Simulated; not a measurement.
# C2H3LiS: molecular dynamics

The plan is to follow the molecule's vibrations and see whether its bonds hold. The start is relaxed first. Runs: 40 steps of 2.5 fs under a Langevin thermostat at 300 K; 266 steps of 1 fs at constant energy, with velocities drawn for 50 K; 266 steps of 0.5 fs at constant energy, with velocities drawn for 2000 K. SMILES of the start: [Li][CH]=CS.

Program: an electronic-structure code. Level of theory: UKS B3LYP/STO-3G. These are calculated values, not measurements.

## Step 1: The starting structure

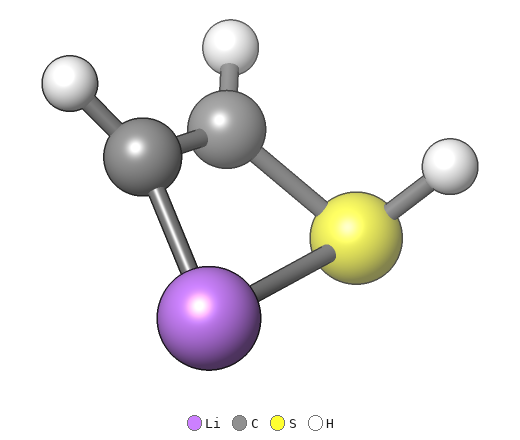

The starting structure, seen from a chosen angle (lithium purple, carbon grey, sulfur yellow, hydrogen white).

Coordinates:

```xyz
7

Li   -0.9745   -1.7138   -0.4053
C     0.0149   -0.7472    0.9194
C     0.0954    0.4172    0.3022
S    -0.6471    0.6480   -1.3423
H     0.4847   -0.7145    1.9046
H     0.5346    1.3525    0.6476
H     0.4919    0.7578   -2.0262
```

## Step 2: Relaxing the start

input.yaml

```yaml
crystal:
  periodic: [false, false, false]
  atoms:
    - { symbol: Li, position_ang: [-0.97446, -1.71378, -0.40535] }
    - { symbol: C, position_ang: [0.01491, -0.74723, 0.9194] }
    - { symbol: C, position_ang: [0.09544, 0.41722, 0.30218] }
    - { symbol: S, position_ang: [-0.64707, 0.64801, -1.34226] }
    - { symbol: H, position_ang: [0.48468, -0.71452, 1.90461] }
    - { symbol: H, position_ang: [0.53465, 1.35253, 0.64763] }
    - { symbol: H, position_ang: [0.49185, 0.75777, -2.02621] }
magnetization:
  spin_polarized: true
basis:
  gaussian: { orbitals: STO-3G }
hamiltonian:
  xc: b3lyp
relax:
  f_tol: 0.02
  max_steps: 40
```

The run is started by

```bash
> dft run input.yaml --threads 1 --pin off --max-ram 2048MiB --backend cpu --events-out ev --progress --plain --runs-dir out
```

The program printed, shortened:

```text
Warning: RAYON_NUM_THREADS=1 ignored (pool sized by the plan → 1); use --threads N
[...]
Functional definition: B3LYP
[...]
375 factors; integrals over basis functions are off by at most 3.3e-4 eV
[...]
mean field -13013.41192453 eV, -478.2340674192 hartree, gradient 3.3e-6 eV, S^2 0.000000; 0 other end points of the search recorded, 0 dependent functions left out
[...]
reference -13013.41215013 eV, -478.2340757096 hartree; 17, 17 occupied and 10, 10 virtual orbitals, 375 factors
relax step   1: F+E_penalty+E_count = -13013.41192453 eV  Δ(F+E_penalty+E_count) = +0.000e0 eV  max|allowed force component| = 1.620e0 eV/Å  Δτ_max = 0.0000 Å  (25 SCF iters, accepted)
[...]
relax step   6: F+E_penalty+E_count = -13013.73706217 eV  Δ(F+E_penalty+E_count) = -1.343e-3 eV  max|allowed force component| = 1.440e-1 eV/Å  Δτ_max = 0.0048 Å  (22 SCF iters, accepted)
[...]
relax step   7: F+E_penalty+E_count = -13013.73760464 eV  Δ(F+E_penalty+E_count) = -5.425e-4 eV  max|allowed force component| = 1.159e-2 eV/Å  Δτ_max = 0.0052 Å  (22 SCF iters, accepted)
375 factors; integrals over basis functions are off by at most 3.8e-4 eV
[...]
mean field -13013.73760464 eV, -478.2460359425 hartree, gradient 2.4e-5 eV, S^2 0.000000; 1 other end points of the search recorded, 0 dependent functions left out
[...]
reference -13013.73783136 eV, -478.2460442742 hartree; 17, 17 occupied and 10, 10 virtual orbitals, 375 factors
Total energy: -13013.73783136 eV, -478.2460442742 hartree
Atom 0 at    -0.847248    -1.485236    -0.549006 Å, force    -0.000440    -0.000860    -0.001654 eV/Å
Atom 1 at     0.019282    -0.757712     0.962219 Å, force     0.011588     0.001142     0.009639 eV/Å
Atom 2 at     0.089693     0.430024     0.334042 Å, force    -0.000282    -0.007909    -0.001003 eV/Å
Atom 3 at    -0.711624     0.624898    -1.326298 Å, force    -0.009555     0.007817     0.005260 eV/Å
Atom 4 at     0.486829    -0.759137     1.963894 Å, force    -0.007906     0.001162    -0.007929 eV/Å
Atom 5 at     0.535305     1.375722     0.694988 Å, force    -0.000948     0.002978     0.000440 eV/Å
Atom 6 at     0.427763     0.571442    -2.079838 Å, force     0.007543    -0.004330    -0.004753 eV/Å
Dipole moment:     0.010127     0.178732    -0.553130 e Å
```

Wall time 13 s (1 thread of Arm Neoverse V2, shared host); peak memory 0.14 GiB.

Relaxation path:

| step | energy from step 1 (eV) | largest force component (eV/Å) |
| --- | --- | --- |
| 1 | 0.0000 | 1.6203 |
| 2 | -0.2808 | 0.4618 |
| 3 | -0.2834 | 0.5291 |
| 4 | -0.3183 | 0.4861 |
| 5 | -0.3238 | 0.2862 |
| 6 | -0.3251 | 0.1440 |
| 7 | -0.3257 | 0.0116 |

Step 1 is the start.

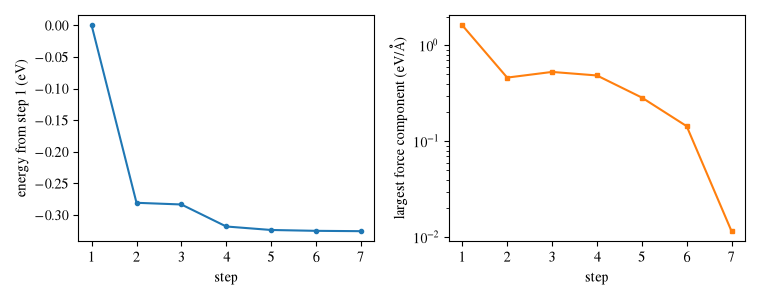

How energy and force went from step to step.

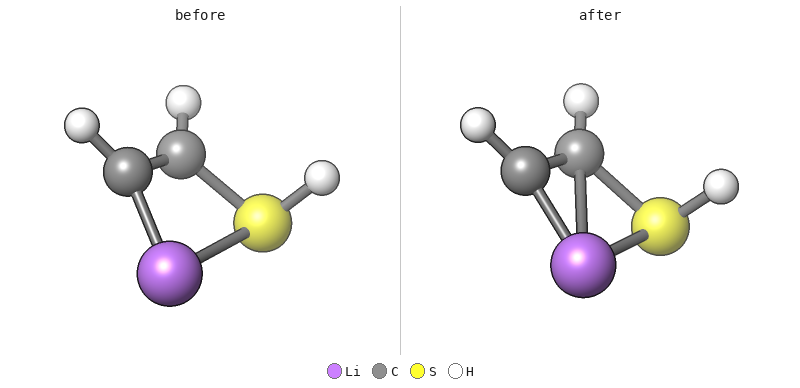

The structure before (left) and after (right), drawn at the same scale.

After: Bond lengths: Li1–C2 1.888 Å, C2–C3 1.345 Å, Li1–S4 2.253 Å, C3–S4 1.854 Å, C2–H5 1.105 Å, C3–H6 1.106 Å, S4–H7 1.367 Å. Angles: Li1–C2–C3 89.5°, Li1–C2–H5 156.8°, C3–C2–H5 113.7°, C2–Li1–S4 83.5°, C2–C3–S4 119.2°, C2–C3–H6 128.6°, S4–C3–H6 112.1°, Li1–S4–C3 67.6°, Li1–S4–H7 101.8°, C3–S4–H7 97.4°.

Pairs that crossed the distance rule for bonds on the way: came closer Li1–C3.

## Step 3: Run 1

40 steps of 2.5 fs under a Langevin thermostat at 300 K, from the relaxed start.

input.yaml

```yaml
crystal:
  periodic: [false, false, false]
  atoms:
    - { symbol: Li, position_ang: [-0.847248, -1.485236, -0.549006] }
    - { symbol: C, position_ang: [0.019282, -0.757712, 0.962219] }
    - { symbol: C, position_ang: [0.089693, 0.430024, 0.334042] }
    - { symbol: S, position_ang: [-0.711624, 0.624898, -1.326298] }
    - { symbol: H, position_ang: [0.486829, -0.759137, 1.963894] }
    - { symbol: H, position_ang: [0.535305, 1.375722, 0.694988] }
    - { symbol: H, position_ang: [0.427763, 0.571442, -2.079838] }
magnetization:
  spin_polarized: true
basis:
  gaussian: { orbitals: STO-3G }
hamiltonian:
  xc: b3lyp
md:
  timestep: 2.5
  n_steps: 40
  ensemble: nvt_langevin
  temperature: 300.0
  initial_velocities: maxwell_boltzmann
  seed: 310065
  friction: 0.02
```

The run is started by

```bash
> dft run input.yaml --threads 1 --pin off --max-ram 2048MiB --backend cpu --events-out ev --progress --plain --runs-dir out
```

The program printed, shortened:

```text
Warning: RAYON_NUM_THREADS=1 ignored (pool sized by the plan → 1); use --threads N
[...]
[... 1 set-up line as earlier in the session ...]
[...]
374 factors; integrals over basis functions are off by at most 3.8e-4 eV
[...]
mean field -13013.73761481 eV, -478.2460363161 hartree, gradient 5.2e-6 eV, S^2 0.000000; 0 other end points of the search recorded, 0 dependent functions left out
[...]
reference -13013.73783928 eV, -478.2460445651 hartree; 17, 17 occupied and 10, 10 virtual orbitals, 374 factors
md step     0: t =     0.00 fs  T =   257.1 K  F+E_penalty+E_count = -13013.73761481 eV  E_kin = 0.232668 eV  (25 SCF iters)
[...]
md step    10: t =    25.00 fs  T =   221.9 K  F+E_penalty+E_count = -13013.49634818 eV  E_kin = 0.200758 eV  (28 SCF iters)
[...]
md step    20: t =    50.00 fs  T =   308.9 K  F+E_penalty+E_count = -13013.48827474 eV  E_kin = 0.279470 eV  (28 SCF iters)
[...]
md step    39: t =    97.50 fs  T =   217.8 K  F+E_penalty+E_count = -13013.64407359 eV  E_kin = 0.197046 eV  (28 SCF iters)
[...]
md step    40: t =   100.00 fs  T =   203.5 K  F+E_penalty+E_count = -13013.65270051 eV  E_kin = 0.184157 eV  (25 SCF iters)
Total energy: -13013.65292522 eV, -478.2429240310 hartree
Atom 0 at    -0.111534    -1.525948    -0.408521 Å, force     0.219542    -0.178207     0.346005 eV/Å
Atom 1 at     0.456100    -0.415449     1.045551 Å, force    -0.909320    -1.117232    -0.950430 eV/Å
Atom 2 at     0.130744     0.611252     0.255458 Å, force     0.127743    -0.244075    -0.177639 eV/Å
Atom 3 at    -0.761451     0.349402    -1.345675 Å, force    -0.330449     0.002984     0.036870 eV/Å
Atom 4 at     0.815650    -0.183477     2.039771 Å, force     0.592370     0.377828     0.616582 eV/Å
Atom 5 at     0.287096     1.663094     0.440693 Å, force     0.015533     1.111865     0.253572 eV/Å
Atom 6 at     0.234749     0.674574    -2.210347 Å, force     0.284581     0.046837    -0.124960 eV/Å
Dipole moment:    -0.028512     0.157935    -0.595423 e Å
```

It took 65 s on 1 thread of Arm Neoverse V2, shared host; peak memory 0.11 GiB.

## Step 4: What the atoms did

The trajectory, every 3 steps (energies from step 0):

| time (fs) | T (K) | potential energy change (meV/atom) |
| --- | --- | --- |
| 0.0 | 257 | 0.0 |
| 7.5 | 129 | 34.4 |
| 15.0 | 230 | 29.8 |
| 22.5 | 272 | 12.0 |
| 30.0 | 226 | 26.6 |
| 37.5 | 154 | 37.5 |
| 45.0 | 227 | 28.2 |
| 52.5 | 370 | 13.9 |
| 60.0 | 279 | 25.2 |
| 67.5 | 210 | 25.1 |
| 75.0 | 279 | 13.3 |
| 82.5 | 185 | 18.3 |
| 90.0 | 168 | 20.6 |
| 97.5 | 218 | 13.4 |
| 100.0 | 204 | 12.1 |

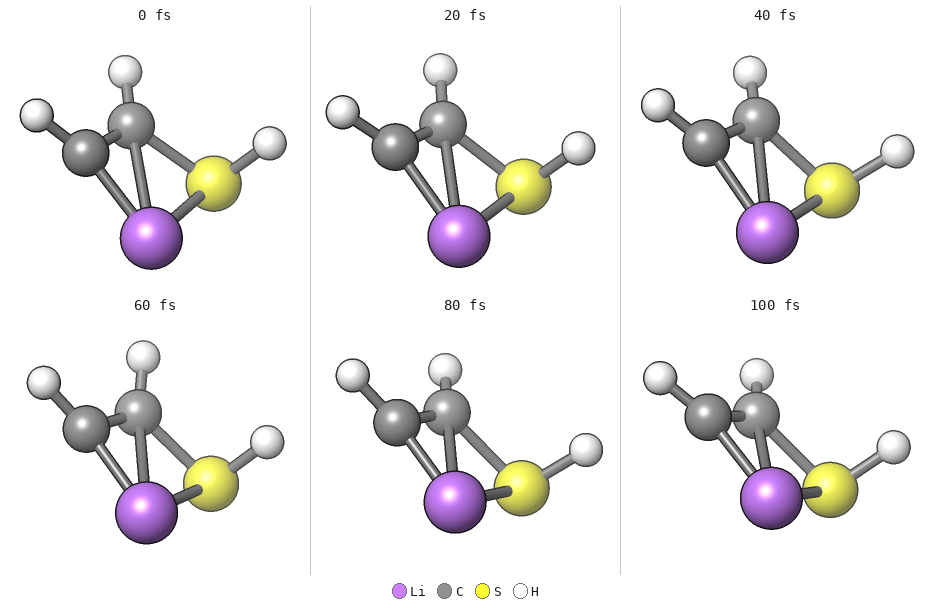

Six frames of the run, seen from a chosen angle. Sticks join atoms within a bonding distance in each frame.

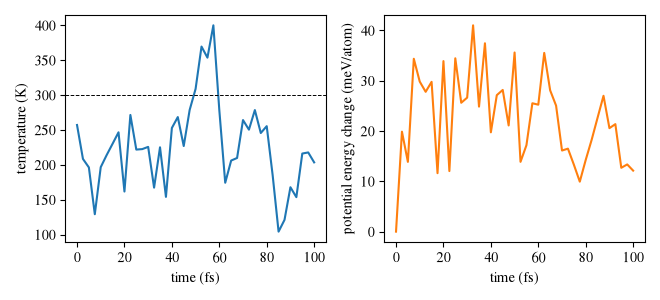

Time series of the run, each on its own scale. The dashed line is the set temperature.

## Step 5: Frames from the trajectory

Positions (Å) and forces (eV/Å):

```xyz
7
time_fs=12.5 T=214 dE=0.1946
Li   -0.796   -1.528   -0.512   -0.256    0.036   -0.083
C     0.029   -0.719    0.960    0.431   -0.204    1.132
C     0.081    0.469    0.341    1.315    1.616    0.292
S    -0.723    0.574   -1.352   -0.381    0.214    0.712
H     0.533   -0.734    1.965   -0.313    0.080   -0.615
H     0.656    1.440    0.710   -1.472   -1.835   -1.013
H     0.387    0.338   -2.071    0.675    0.094   -0.426
7
time_fs=25.0 T=222 dE=0.2413
Li   -0.805   -1.537   -0.516    0.281    0.064    0.635
C     0.096   -0.666    1.002   -0.809   -0.032   -1.711
C     0.085    0.478    0.284   -1.196   -3.918   -0.462
S    -0.748    0.524   -1.345   -0.638   -0.005   -0.406
H     0.521   -0.582    1.992    0.497    0.091    0.885
H     0.394    1.416    0.533    1.464    3.766    1.301
H     0.350    0.445   -2.132    0.400    0.032   -0.242
7
time_fs=37.5 T=154 dE=0.2622
Li   -0.754   -1.512   -0.477    0.381   -0.351    0.471
C     0.127   -0.623    0.995    0.487    0.546    1.723
C     0.146    0.512    0.263    0.420    1.371    0.884
S    -0.753    0.476   -1.338   -0.401    0.894   -0.430
H     0.536   -0.414    2.070   -0.569   -0.691   -1.862
H     0.485    1.559    0.640   -0.553   -1.589   -0.980
H     0.237    0.670   -2.262    0.234   -0.180    0.194
7
time_fs=50.0 T=309 dE=0.2493
Li   -0.566   -1.596   -0.436    0.036    0.214   -0.120
C     0.146   -0.576    0.993   -0.759    0.319   -2.731
C     0.200    0.552    0.250   -1.540   -2.064   -0.762
S    -0.761    0.469   -1.345   -0.660    0.070    0.450
H     0.668   -0.520    1.885    1.421    0.276    3.062
H     0.499    1.566    0.415    0.868    1.194    0.666
H     0.279    0.628   -2.177    0.633   -0.009   -0.565
7
time_fs=62.5 T=174 dE=0.2488
Li   -0.357   -1.654   -0.403   -0.212    0.624    0.074
C     0.261   -0.522    1.009    0.391    0.454    1.132
C     0.165    0.574    0.214    1.245   -0.458    1.096
S    -0.762    0.485   -1.347   -0.834   -0.493    0.414
H     0.844   -0.303    1.980   -0.711   -0.382   -1.435
H     0.774    1.495    0.375   -0.736    0.094   -0.197
H     0.343    0.503   -2.084    0.857    0.163   -1.084
7
time_fs=75.0 T=279 dE=0.0932
Li   -0.251   -1.587   -0.363   -0.219    0.290   -0.234
C     0.363   -0.480    1.030   -0.621   -0.596   -1.430
C     0.187    0.578    0.228   -0.122    0.257   -0.493
S    -0.762    0.448   -1.370    0.221   -0.741    0.013
H     0.913   -0.300    1.927    0.645    0.450    1.368
H     0.464    1.631    0.353    0.330    0.317    0.446
H     0.303    0.563   -2.242   -0.234    0.023    0.330
7
time_fs=87.5 T=121 dE=0.1891
Li   -0.139   -1.523   -0.348   -0.299   -0.394   -0.813
C     0.423   -0.491    1.012    0.768    2.068    0.932
C     0.219    0.633    0.246   -0.941   -0.753    0.466
S    -0.765    0.391   -1.385    1.023    0.288    0.852
H     0.879   -0.210    2.016   -0.413   -0.353   -0.959
H     0.290    1.709    0.591    0.093   -0.792   -0.642
H     0.284    0.616   -2.248   -0.231   -0.065    0.163
7
time_fs=100.0 T=204 dE=0.0849
Li   -0.112   -1.526   -0.408    0.220   -0.178    0.346
C     0.456   -0.415    1.046   -0.909   -1.117   -0.950
C     0.131    0.611    0.256    0.128   -0.244   -0.178
S    -0.761    0.349   -1.346   -0.330    0.003    0.037
H     0.816   -0.183    2.040    0.592    0.378    0.617
H     0.287    1.663    0.441    0.015    1.112    0.254
H     0.235    0.675   -2.210    0.285    0.047   -0.125
```

On run 1: Against a set 300 K the second half averages 236 K with a spread of 76 K; 20 meV/atom has gone into potential energy, and a thermostat that acts over some 50 fs has not made it up in 100 fs. A step of 2.5 fs is long for atoms as light as 1 u, and this run prints no conserved energy by which to check it. The bonding pattern survives the run.

## Step 6: Run 2

266 steps of 1 fs at constant energy, with velocities drawn for 50 K, starting from the last frame of an earlier run, with new velocities.

input.yaml

```yaml
crystal:
  periodic: [false, false, false]
  atoms:
    - { symbol: Li, position_ang: [-0.111534, -1.525948, -0.408521] }
    - { symbol: C, position_ang: [0.4561, -0.415449, 1.045551] }
    - { symbol: C, position_ang: [0.130744, 0.611252, 0.255458] }
    - { symbol: S, position_ang: [-0.761451, 0.349402, -1.345675] }
    - { symbol: H, position_ang: [0.81565, -0.183477, 2.039771] }
    - { symbol: H, position_ang: [0.287096, 1.663094, 0.440693] }
    - { symbol: H, position_ang: [0.234749, 0.674574, -2.210347] }
magnetization:
  spin_polarized: true
basis:
  gaussian: { orbitals: STO-3G }
hamiltonian:
  xc: b3lyp
md:
  timestep: 1.0
  n_steps: 266
  ensemble: nve
  temperature: 50.0
  initial_velocities: maxwell_boltzmann
  seed: 559552
```

The run is started by

```bash
> dft run input.yaml --threads 1 --pin off --max-ram 2048MiB --backend cpu --events-out ev --progress --plain --runs-dir out
```

The program printed, shortened:

```text
Warning: RAYON_NUM_THREADS=1 ignored (pool sized by the plan → 1); use --threads N
[...]
[... 1 set-up line as earlier in the session ...]
[...]
375 factors; integrals over basis functions are off by at most 3.4e-4 eV
[...]
mean field -13013.65270180 eV, -478.2429158204 hartree, gradient 3.4e-5 eV, S^2 0.000000; 0 other end points of the search recorded, 0 dependent functions left out
[...]
reference -13013.65292640 eV, -478.2429240744 hartree; 17, 17 occupied and 10, 10 virtual orbitals, 375 factors
md step     0: t =     0.00 fs  T =    50.0 K  F+E_penalty+E_count = -13013.65270180 eV  E_kin = 0.032315 eV  conserved = -13013.62038680 eV  (24 SCF iters)
[...]
md step    20: t =    20.00 fs  T =    46.8 K  F+E_penalty+E_count = -13013.65132453 eV  E_kin = 0.030250 eV  conserved = -13013.62107424 eV  (23 SCF iters)
[...]
md step    40: t =    40.00 fs  T =   111.6 K  F+E_penalty+E_count = -13013.69431058 eV  E_kin = 0.072120 eV  conserved = -13013.62219053 eV  (29 SCF iters)
[...]
md step    60: t =    60.00 fs  T =   118.7 K  F+E_penalty+E_count = -13013.69929529 eV  E_kin = 0.076711 eV  conserved = -13013.62258402 eV  (28 SCF iters)
[...]
md step    78: t =    78.00 fs  T =   105.1 K  F+E_penalty+E_count = -13013.68935862 eV  E_kin = 0.067914 eV  conserved = -13013.62144440 eV  (28 SCF iters)
md step    79: t =    79.00 fs  T =   103.3 K  F+E_penalty+E_count = -13013.68893664 eV  E_kin = 0.066792 eV  conserved = -13013.62214440 eV  (29 SCF iters)
```

## Step 7: The log goes on: dynamics from the last frame of an earlier run

Output, continued, shortened:

```text
md step    80: t =    80.00 fs  T =    91.2 K  F+E_penalty+E_count = -13013.68117397 eV  E_kin = 0.058925 eV  conserved = -13013.62224889 eV  (29 SCF iters)
[...]
md step   105: t =   105.00 fs  T =    98.2 K  F+E_penalty+E_count = -13013.68541396 eV  E_kin = 0.063439 eV  conserved = -13013.62197487 eV  (29 SCF iters)
[...]
md step   130: t =   130.00 fs  T =    54.4 K  F+E_penalty+E_count = -13013.65639247 eV  E_kin = 0.035155 eV  conserved = -13013.62123788 eV  (25 SCF iters)
[...]
md step   155: t =   155.00 fs  T =    65.3 K  F+E_penalty+E_count = -13013.66309620 eV  E_kin = 0.042195 eV  conserved = -13013.62090121 eV  (28 SCF iters)
[...]
md step   180: t =   180.00 fs  T =   101.2 K  F+E_penalty+E_count = -13013.68691567 eV  E_kin = 0.065376 eV  conserved = -13013.62154017 eV  (29 SCF iters)
md step   181: t =   181.00 fs  T =   114.8 K  F+E_penalty+E_count = -13013.69652673 eV  E_kin = 0.074184 eV  conserved = -13013.62234315 eV  (29 SCF iters)
md step   182: t =   182.00 fs  T =   113.6 K  F+E_penalty+E_count = -13013.69577685 eV  E_kin = 0.073388 eV  conserved = -13013.62238925 eV  (29 SCF iters)
```

## Step 8: The output, continued: dynamics from the last frame of an earlier run

Output, continued, shortened:

```text
md step   183: t =   183.00 fs  T =    98.0 K  F+E_penalty+E_count = -13013.68471892 eV  E_kin = 0.063336 eV  conserved = -13013.62138325 eV  (29 SCF iters)
[...]
md step   204: t =   204.00 fs  T =    86.7 K  F+E_penalty+E_count = -13013.67725753 eV  E_kin = 0.056010 eV  conserved = -13013.62124727 eV  (25 SCF iters)
[...]
md step   225: t =   225.00 fs  T =    86.0 K  F+E_penalty+E_count = -13013.67832602 eV  E_kin = 0.055586 eV  conserved = -13013.62273993 eV  (29 SCF iters)
[...]
md step   246: t =   246.00 fs  T =    97.3 K  F+E_penalty+E_count = -13013.68425096 eV  E_kin = 0.062888 eV  conserved = -13013.62136329 eV  (29 SCF iters)
[...]
md step   265: t =   265.00 fs  T =   115.2 K  F+E_penalty+E_count = -13013.69648283 eV  E_kin = 0.074481 eV  conserved = -13013.62200196 eV  (28 SCF iters)
[...]
md step   266: t =   266.00 fs  T =    82.6 K  F+E_penalty+E_count = -13013.67412364 eV  E_kin = 0.053394 eV  conserved = -13013.62072920 eV  (26 SCF iters)
Total energy: -13013.67434817 eV, -478.2437113101 hartree
Atom 0 at    -0.115167    -1.586085    -0.361457 Å, force    -0.075294    -0.038327    -0.260438 eV/Å
Atom 1 at     0.445097    -0.423801     0.991484 Å, force     1.165359    -0.515660     1.673123 eV/Å
Atom 2 at     0.105238     0.642102     0.270155 Å, force    -0.008888     0.207759    -0.490781 eV/Å
Atom 3 at    -0.751383     0.352855    -1.341808 Å, force    -0.389344     0.137172    -0.089721 eV/Å
Atom 4 at     0.983312    -0.169847     1.960134 Å, force    -0.752311    -0.198642    -0.871583 eV/Å
Atom 5 at     0.240464     1.692989     0.551222 Å, force    -0.053359     0.450150    -0.198782 eV/Å
Atom 6 at     0.253536     0.667201    -2.219148 Å, force     0.113836    -0.042452     0.238182 eV/Å
Dipole moment:    -0.047823     0.093320    -0.574081 e Å
```

Wall time 7 min (1 thread of Arm Neoverse V2, shared host); peak memory 0.11 GiB.

[end of part 1 of 2]
